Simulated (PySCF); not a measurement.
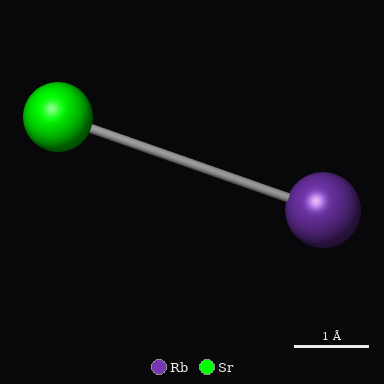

A diatomic species, drawn at its r2SCAN/STO-3G (UKS) bond length. Charge 0, doublet. Singly occupied orbitals: σ↑. Program: PySCF 2.14.0; non-relativistic.

Give the equilibrium distance, the harmonic wavenumber and the dissociation energy to ground-configuration atoms with CCSD(T)/STO-3G (UHF); CCSD/STO-3G (UHF); MP2/STO-3G (UHF); PBE/STO-3G (UKS); PBE0/STO-3G (UKS); SCS-MP2/STO-3G (UHF); r2SCAN/STO-3G (UKS).

The species is RbSr.

| level | r_e (Å) | ω_e (cm⁻¹) | D_e (eV) |
| --- | --- | --- | --- |
| CCSD(T)/STO-3G (UHF) | 3.939 | 96 | 0.26 |
| CCSD/STO-3G (UHF) | 3.942 | 95 | 0.25 |
| MP2/STO-3G (UHF) | 3.938 | 96 | 0.26 |
| PBE/STO-3G (UKS) | 3.811 | 120 | 0.55 |
| PBE0/STO-3G (UKS) | 3.810 | 118 | 0.48 |
| SCS-MP2/STO-3G (UHF) | 3.954 | 93 | 0.24 |
| r2SCAN/STO-3G (UKS) | 3.844 | 117 | 0.54 |
